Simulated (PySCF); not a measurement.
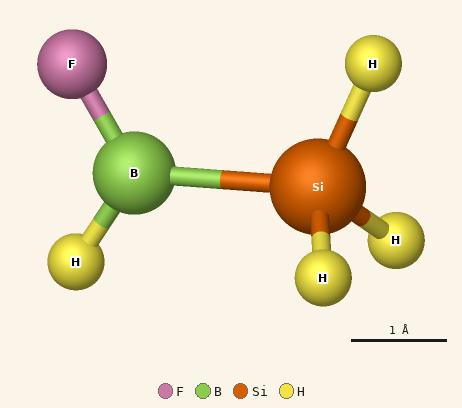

Fig. 1: The input geometry (ball-and-stick view, seen at a tilt). Bond lengths as drawn: B–F 1.32 Å, B–H 1.20 Å, B–Si 2.04 Å and H–Si 1.49 Å.

**Excited-state calculation, with input and output: BSiH4F**

BSiH4F, SMILES FB[SiH3], computed with CASSCF/6-311G, RHF (PySCF 2.14.0).

The geometry comes from this level: PBE0-D4/def2-TZVP.

### Log
```
F     -1.379400    -1.601500     0.571800
B     -0.186700    -1.168700     0.204000
Si     0.146300     0.805600    -0.161100
H      0.673400    -2.004900     0.107300
H      0.733100     0.954500    -1.522300
H      1.152900     1.303800     0.818800
H     -1.078400     1.642900    -0.064200

PySCF version 2.14.0

[INPUT] num. atoms = 7
[INPUT] num. electrons = 32
[INPUT] charge = 0
[INPUT] spin (= nelec alpha-beta = 2S) = 0
[INPUT] symmetry False subgroup None
[INPUT] Mole.unit = angstrom
[INPUT] Symbol           X                Y                Z      unit          X                Y                Z       unit  Magmom
[INPUT]  1 F     -1.379400000000  -1.601500000000   0.571800000000 AA   -2.606688216225  -3.026396388491   1.080545398026 Bohr   0.0
[INPUT]  2 B     -0.186700000000  -1.168700000000   0.204000000000 AA   -0.352811867456  -2.208522921779   0.385504129411 Bohr   0.0
[INPUT]  3 Si     0.146300000000   0.805600000000  -0.161100000000 AA    0.276466932024   1.522363365950  -0.304434878667 Bohr   0.0
[INPUT]  4 H      0.673400000000  -2.004900000000   0.107300000000 AA    1.272541572282  -3.788711907140   0.202767613166 Bohr   0.0
[INPUT]  5 H      0.733100000000   0.954500000000  -1.522300000000 AA    1.385358221919   1.803743585897  -2.876730079425 Bohr   0.0
[INPUT]  6 H      1.152900000000   1.303800000000   0.818800000000 AA    2.178665249011   2.463824921208   1.547307750794 Bohr   0.0
[INPUT]  7 H     -1.078400000000   1.642900000000  -0.064200000000 AA   -2.037880652731   3.104631050048  -0.121320417197 Bohr   0.0

nuclear repulsion = 88.522540722846
number of shells = 37
number of NR pGTOs = 112
number of NR cGTOs = 59
basis = 6-311g
ecp = {}

******** <class 'pyscf.df.df_jk.DFRHF'> ********
method = DFRHF
initial guess = minao
damping factor = 0
level_shift factor = 0
DIIS = <class 'pyscf.scf.diis.CDIIS'>
diis_start_cycle = 1
diis_space = 8
diis_damp = 0
SCF conv_tol = 1e-09
SCF conv_tol_grad = None
SCF max_cycles = 50
direct_scf = False
Set gradient conv threshold to 3.16228e-05
Initial guess from minao.
******** <class 'pyscf.df.df.DF'> ********
auxbasis = cc-pvtz-jkfit
init E= -415.29958999868
  HOMO = -0.267209343578159  LUMO = 0.0134642632720414  gap/eV = 7.63752
cycle= 1 E= -415.31006024894  delta_E= -0.0105  |g|= 0.446  |ddm|= 1.79
  HOMO = -0.43854980191083  LUMO = 0.0352542128395328  gap/eV = 12.89286
cycle= 2 E= -415.354741280685  delta_E= -0.0447  |g|= 0.281  |ddm|= 0.461
  HOMO = -0.426933062685013  LUMO = 0.0560012350455139  gap/eV = 13.14131
cycle= 3 E= -415.366568685946  delta_E= -0.0118  |g|= 0.04  |ddm|= 0.179
  HOMO = -0.418745481650425  LUMO = 0.0682481469213059  gap/eV = 13.25177
cycle= 4 E= -415.367304852106  delta_E= -0.000736  |g|= 0.00798  |ddm|= 0.0694
  HOMO = -0.422298209846515  LUMO = 0.0662316776299012  gap/eV = 13.29358
cycle= 5 E= -415.367344160008  delta_E= -3.93e-05  |g|= 0.00167  |ddm|= 0.0211
  HOMO = -0.4224198366768  LUMO = 0.066299469450554  gap/eV = 13.29873
cycle= 6 E= -415.367345806926  delta_E= -1.65e-06  |g|= 0.000401  |ddm|= 0.00451
  HOMO = -0.42239142143932  LUMO = 0.0663760986144985  gap/eV = 13.30004
cycle= 7 E= -415.367345903154  delta_E= -9.62e-08  |g|= 7.47e-05  |ddm|= 0.00108
  HOMO = -0.422401075911964  LUMO = 0.0663707320102815  gap/eV = 13.30016
cycle= 8 E= -415.367345906723  delta_E= -3.57e-09  |g|= 1.77e-05  |ddm|= 0.000157
  HOMO = -0.42240012070303  LUMO = 0.0663707990338003  gap/eV = 13.30013
cycle= 9 E= -415.367345906943  delta_E= -2.2e-10  |g|= 3.88e-06  |ddm|= 4.11e-05
  HOMO = -0.422399845765045  LUMO = 0.0663706510840683  gap/eV = 13.30012
Extra cycle  E= -415.367345906952  delta_E= -9.09e-12  |g|= 1.67e-06  |ddm|= 6.13e-06
converged SCF energy = -415.367345906952

******** <class 'pyscf.mcscf.addons.StateAverageDFCASSCF'> ********
CAS (5e+5e, 10o), ncore = 11, nvir = 38
max_cycle_macro = 50
max_cycle_micro = 4
conv_tol = 1e-07
conv_tol_grad = None
orbital rotation max_stepsize = 0.02
orbital rotation threshold for CI restart = 0.01
augmented hessian ah_max_cycle = 30
augmented hessian ah_conv_tol = 1e-12
augmented hessian ah_linear dependence = 1e-14
augmented hessian ah_level shift = 1e-08
augmented hessian ah_start_tol = 2.5
augmented hessian ah_start_cycle = 3
augmented hessian ah_grad_trust_region = 3
kf_trust_region = 3
kf_interval = 4
ci_response_space = 4
ci_grad_trust_region = 3
with_dep4 0
natorb = False
canonicalization = True
sorting_mo_energy = False
ao2mo_level = 2
internal_rotation = False
******** <class 'pyscf.mcscf.addons.StateAverageSpinPenaltyFCISolver'> ********
max. cycles = 50
conv_tol = 1e-08
davidson only = True
linear dependence = 1e-12
level shift = 0.001
max iter space = 12
nroots = 2
pspace_size = 400
spin = None
State-average over 2 states with weights [0.5, 0.5]
DFCASCI/DFCASSCF: density fitting for JK matrix and 2e integral transformation
CASCI E = -415.267034455300  S^2 = 0.0000000
Set conv_tol_grad to 0.000316228
macro iter   1 ( 21 JK    4 micro), CASSCF E = -415.290797978886  dE = -2.37635236e-02  S^2 = 0.0000000
               |grad[o]|=0.0622  |ddm|=0.0407  |maxRot[o]|= 0.31
macro iter   2 ( 21 JK    4 micro), CASSCF E = -415.310718869782  dE = -1.99208909e-02  S^2 = 0.0000000
               |grad[o]|=0.0354  |ddm|=0.0215  |maxRot[o]|=0.312
macro iter   3 ( 21 JK    4 micro), CASSCF E = -415.317840726692  dE = -7.12185691e-03  S^2 = 0.0000000
               |grad[o]|=0.0196  |ddm|= 0.02  |maxRot[o]|=0.189
macro iter   4 ( 21 JK    4 micro), CASSCF E = -415.319733953052  dE = -1.89322636e-03  S^2 = 0.0000000
               |grad[o]|=0.00937  |ddm|=0.00775  |maxRot[o]|=0.115
macro iter   5 ( 12 JK    3 micro), CASSCF E = -415.321826368672  dE = -2.09241562e-03  S^2 = 0.0000000
               |grad[o]|=0.00861  |ddm|=0.00845  |maxRot[o]|=0.149
macro iter   6 ( 21 JK    4 micro), CASSCF E = -415.322819076938  dE = -9.92708267e-04  S^2 = 0.0000000
               |grad[o]|=0.00665  |ddm|=0.00423  |maxRot[o]|=0.0826
macro iter   7 ( 21 JK    4 micro), CASSCF E = -415.323495679880  dE = -6.76602941e-04  S^2 = 0.0000000
               |grad[o]|=0.00551  |ddm|=0.00355  |maxRot[o]|=0.0637
macro iter   8 ( 12 JK    3 micro), CASSCF E = -415.324248366345  dE = -7.52686465e-04  S^2 = 0.0000000
               |grad[o]|=0.00458  |ddm|=0.0042  |maxRot[o]|=0.124
macro iter   9 ( 12 JK    3 micro), CASSCF E = -415.325440238108  dE = -1.19187176e-03  S^2 = 0.0000000
               |grad[o]|=0.00463  |ddm|=0.00658  |maxRot[o]|=0.133
macro iter  10 ( 21 JK    4 micro), CASSCF E = -415.326231340660  dE = -7.91102552e-04  S^2 = 0.0000000
               |grad[o]|=0.00536  |ddm|=0.00461  |maxRot[o]|=0.0988
macro iter  11 ( 21 JK    4 micro), CASSCF E = -415.326870506838  dE = -6.39166178e-04  S^2 = 0.0000000
               |grad[o]|=0.00608  |ddm|=0.00374  |maxRot[o]|=0.0852
macro iter  12 ( 21 JK    4 micro), CASSCF E = -415.327218698625  dE = -3.48191787e-04  S^2 = 0.0000000
               |grad[o]|=0.00658  |ddm|=0.00269  |maxRot[o]|=0.0762
macro iter  13 ( 21 JK    4 micro), CASSCF E = -415.327218384591  dE =  3.14034480e-07  S^2 = 0.0000000
               |grad[o]|=0.0065  |ddm|=0.00493  |maxRot[o]|=0.0104
macro iter  14 ( 21 JK    4 micro), CASSCF E = -415.327793685851  dE = -5.75301260e-04  S^2 = 0.0000000
               |grad[o]|=0.00638  |ddm|=0.00386  |maxRot[o]|=0.048
macro iter  15 ( 21 JK    4 micro), CASSCF E = -415.328888524578  dE = -1.09483873e-03  S^2 = 0.0000000
               |grad[o]|=0.00638  |ddm|=0.00307  |maxRot[o]|=0.0875
macro iter  16 ( 21 JK    4 micro), CASSCF E = -415.330062633917  dE = -1.17410934e-03  S^2 = 0.0000000
               |grad[o]|=0.00636  |ddm|=0.00244  |maxRot[o]|=0.0741
macro iter  17 ( 21 JK    4 micro), CASSCF E = -415.330124865001  dE = -6.22310848e-05  S^2 = 0.0000000
               |grad[o]|=0.00633  |ddm|=0.00262  |maxRot[o]|=0.0123
macro iter  18 ( 21 JK    4 micro), CASSCF E = -415.330140435510  dE = -1.55705090e-05  S^2 = 0.0000000
               |grad[o]|=0.00636  |ddm|=0.00338  |maxRot[o]|=0.00754
macro iter  19 ( 21 JK    4 micro), CASSCF E = -415.330134732077  dE =  5.70343377e-06  S^2 = 0.0000000
               |grad[o]|=0.0064  |ddm|=0.00383  |maxRot[o]|=0.00779
macro iter  20 ( 21 JK    4 micro), CASSCF E = -415.330740636652  dE = -6.05904575e-04  S^2 = 0.0000000
               |grad[o]|=0.00647  |ddm|=0.00466  |maxRot[o]|=0.0462
macro iter  21 ( 12 JK    3 micro), CASSCF E = -415.331794562299  dE = -1.05392565e-03  S^2 = 0.0000000
               |grad[o]|=0.00621  |ddm|=0.00625  |maxRot[o]|=0.0805
macro iter  22 ( 21 JK    4 micro), CASSCF E = -415.332527437854  dE = -7.32875555e-04  S^2 = 0.0000000
               |grad[o]|=0.00569  |ddm|=0.0022  |maxRot[o]|=0.0556
macro iter  23 ( 21 JK    4 micro), CASSCF E = -415.332564924953  dE = -3.74870988e-05  S^2 = 0.0000000
               |grad[o]|=0.00572  |ddm|=0.00364  |maxRot[o]|=0.0202
macro iter  24 ( 21 JK    4 micro), CASSCF E = -415.332542588734  dE =  2.23362181e-05  S^2 = 0.0000000
               |grad[o]|=0.0058  |ddm|=0.00533  |maxRot[o]|=0.0152
macro iter  25 ( 20 JK    4 micro), CASSCF E = -415.333088765242  dE = -5.46176508e-04  S^2 = 0.0000000
               |grad[o]|=0.00599  |ddm|=0.005  |maxRot[o]|=0.0382
macro iter  26 ( 15 JK    4 micro), CASSCF E = -415.334026080013  dE = -9.37314771e-04  S^2 = 0.0000000
               |grad[o]|=0.00562  |ddm|=0.0111  |maxRot[o]|=0.0583
macro iter  27 ( 21 JK    4 micro), CASSCF E = -415.334482450710  dE = -4.56370698e-04  S^2 = 0.0000000
               |grad[o]|=0.0053  |ddm|=0.00847  |maxRot[o]|=0.0671
macro iter  28 ( 21 JK    4 micro), CASSCF E = -415.335034010693  dE = -5.51559983e-04  S^2 = 0.0000000
               |grad[o]|=0.00624  |ddm|=0.00866  |maxRot[o]|=0.0874
macro iter  29 ( 21 JK    4 micro), CASSCF E = -415.335355028555  dE = -3.21017862e-04  S^2 = 0.0000000
               |grad[o]|=0.00745  |ddm|=0.0064  |maxRot[o]|=0.0659
macro iter  30 ( 21 JK    4 micro), CASSCF E = -415.335580361863  dE = -2.25333309e-04  S^2 = 0.0000000
               |grad[o]|=0.00787  |ddm|=0.00684  |maxRot[o]|=0.0376
macro iter  31 ( 21 JK    4 micro), CASSCF E = -415.335645604134  dE = -6.52422707e-05  S^2 = 0.0000000
               |grad[o]|=0.00765  |ddm|=0.00646  |maxRot[o]|=0.0265
macro iter  32 ( 21 JK    4 micro), CASSCF E = -415.335659032666  dE = -1.34285318e-05  S^2 = 0.0000000
               |grad[o]|=0.00749  |ddm|=0.00655  |maxRot[o]|=0.0202
macro iter  33 ( 21 JK    4 micro), CASSCF E = -415.335654764208  dE =  4.26845793e-06  S^2 = 0.0000000
               |grad[o]|=0.00741  |ddm|=0.00662  |maxRot[o]|=0.0163
macro iter  34 ( 21 JK    4 micro), CASSCF E = -415.336473297333  dE = -8.18533125e-04  S^2 = 0.0000000
               |grad[o]|=0.00738  |ddm|=0.00109  |maxRot[o]|=0.0477
macro iter  35 ( 21 JK    4 micro), CASSCF E = -415.336476236591  dE = -2.93925825e-06  S^2 = 0.0000000
               |grad[o]|=0.00515  |ddm|=0.00174  |maxRot[o]|=0.00866
macro iter  36 ( 21 JK    4 micro), CASSCF E = -415.336462115298  dE =  1.41212935e-05  S^2 = 0.0000000
               |grad[o]|=0.00522  |ddm|=0.00294  |maxRot[o]|=0.0136
macro iter  37 ( 16 JK    4 micro), CASSCF E = -415.336798799525  dE = -3.36684227e-04  S^2 = 0.0000000
               |grad[o]|=0.00526  |ddm|=0.000809  |maxRot[o]|=0.0265
macro iter  38 ( 21 JK    4 micro), CASSCF E = -415.336825453246  dE = -2.66537204e-05  S^2 = 0.0000000
               |grad[o]|=0.0041  |ddm|=0.00136  |maxRot[o]|=0.00636
macro iter  39 ( 21 JK    4 micro), CASSCF E = -415.336819347591  dE =  6.10565507e-06  S^2 = 0.0000000
               |grad[o]|=0.00416  |ddm|=0.00254  |maxRot[o]|=0.011
macro iter  40 ( 21 JK    4 micro), CASSCF E = -415.337145497907  dE = -3.26150316e-04  S^2 = 0.0000000
               |grad[o]|=0.00422  |ddm|=0.000584  |maxRot[o]|=0.034
macro iter  41 ( 21 JK    4 micro), CASSCF E = -415.337140174353  dE =  5.32355375e-06  S^2 = 0.0000000
               |grad[o]|=0.00261  |ddm|=0.0011  |maxRot[o]|=0.00741
macro iter  42 ( 19 JK    4 micro), CASSCF E = -415.337244697460  dE = -1.04523107e-04  S^2 = 0.0000000
               |grad[o]|=0.00285  |ddm|=0.000726  |maxRot[o]|=0.0158
macro iter  43 ( 18 JK    4 micro), CASSCF E = -415.337278191373  dE = -3.34939135e-05  S^2 = 0.0000000
               |grad[o]|=0.00202  |ddm|=0.000764  |maxRot[o]|=0.00796
macro iter  44 ( 13 JK    4 micro), CASSCF E = -415.337295558282  dE = -1.73669087e-05  S^2 = 0.0000000
               |grad[o]|=0.00177  |ddm|=0.000754  |maxRot[o]|=0.00521
macro iter  45 (  4 JK    1 micro), CASSCF E = -415.337359121752  dE = -6.35634702e-05  S^2 = 0.0000000
               |grad[o]|=0.00158  |ddm|=0.000755  |maxRot[o]|=0.0287
macro iter  46 (  7 JK    2 micro), CASSCF E = -415.337359490693  dE = -3.68940334e-07  S^2 = 0.0000000
               |grad[o]|=0.000176  |ddm|=0.000164  |maxRot[o]|=0.00127
macro iter  47 (  1 JK    1 micro), CASSCF E = -415.337359491420  dE = -7.27425231e-10  S^2 = 0.0000000
               |grad[o]|=2.73e-05  |ddm|=1.39e-05  |maxRot[o]|=    0
1-step CASSCF converged in  47 macro (875 JK 176 micro) steps
CASSCF canonicalization
Density matrix diagonal elements [1.97294554 1.96926776 1.96799058 1.96749887 1.5111759  0.4754189
 0.02807387 0.02151794 0.0313892  0.05472144]
CASSCF energy = -415.337359491420
CASCI E = -415.337359491420  E(CI) = -17.8591736874997  S^2 = 0.0000000
CASCI state-averaged energy = -415.33735949142
CASCI energy for each state
  State 0 weight 0.5  E = -415.430880961616 S^2 = 0.0000000
  State 1 weight 0.5  E = -415.243838021224 S^2 = 0.0000000
E = -415.4308809616 Eh
state  energy (Eh)  excitation (eV)
  0    -415.43088096    0.0000
  1    -415.24383802    5.0897
```

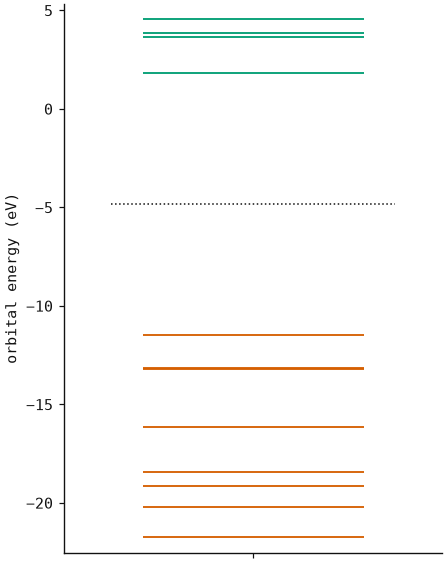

Fig. 2: Orbital energies near the frontier (SCF reference); the dotted line parts filled from empty levels, and levels within 0.02 eV of each other stand side by side. Highest filled −11.49 eV, lowest empty 1.81 eV, 13.30 eV apart.

This output came from the following input.

### Input (run.py)
```python
# FB[SiH3]
import numpy
from pyscf import gto, mcscf
from rdkit import Chem

rd = Chem.MolFromMolFile('mol.sdf', removeHs=False, sanitize=False)
xyz = rd.GetConformer().GetPositions()
geom = [(a.GetSymbol(), tuple(x)) for a, x in zip(rd.GetAtoms(), xyz)]
for s, x in geom:
    print('%-2s %12.6f %12.6f %12.6f' % (s, *x))

system = gto.Mole()
system.atom = geom
system.verbose = 4
system.charge = 0
system.basis = '6-311g'
system.spin = 0
system.max_memory = 1860
system.build()

myscf = system.RHF()
myscf = myscf.density_fit(auxbasis='cc-pvtz-jkfit')
myscf.kernel()

cas = mcscf.CASSCF(myscf, 10, 10)
cas.fix_spin_(ss=0.0)
cas = cas.state_average_([1 / 2] * 2)
cas.kernel()
states = list(cas.e_states)
energy = states[0]
print('E = %.10f Eh' % energy)

roots = (numpy.array(states[1:]) - states[0]) * 27.211386
print('state  energy (Eh)  excitation (eV)')
for i, e in enumerate(states):
    print('%3d %16.8f %9.4f' % (i, e, (e - states[0]) * 27.211386))
```

### File mol.sdf
```

     RDKit          3D

  7  6  0  0  0  0  0  0  0  0999 V2000
   -1.3794   -1.6015    0.5718 F   0  0  0  0  0  0  0  0  0  0  0  0
   -0.1867   -1.1687    0.2040 B   0  0  0  0  0  0  0  0  0  0  0  0
    0.1463    0.8056   -0.1611 Si  0  0  0  0  0  4  0  0  0  0  0  0
    0.6734   -2.0049    0.1073 H   0  0  0  0  0  0  0  0  0  0  0  0
    0.7331    0.9545   -1.5223 H   0  0  0  0  0  0  0  0  0  0  0  0
    1.1529    1.3038    0.8188 H   0  0  0  0  0  0  0  0  0  0  0  0
   -1.0784    1.6429   -0.0642 H   0  0  0  0  0  0  0  0  0  0  0  0
  2  1  1  0
  3  2  1  0
  4  2  1  0
  5  3  1  0
  6  3  1  0
  7  3  1  0
M  END
$$$$
```

Run as:
```bash
OMP_NUM_THREADS=1 python run.py
```

### Results in brief

| quantity | value |
| --- | --- |
| outcome | converged |
| total energy | −415.430881 hartree |
| SCF energy | −415.367346 hartree |
| CASSCF energy | −415.430881 hartree |
| correlation energy | −0.063535 hartree |
| basis functions | 59 |
| HOMO of the SCF reference | −11.49 eV |
| LUMO of the SCF reference | 1.81 eV |
| hardware | 1 thread of Intel Xeon @ 2.50GHz (Skylake/Cascade Lake), 192 GiB of memory available, shared host |
| wall time | 2.6 min |
| peak memory | 0.2 GiB |
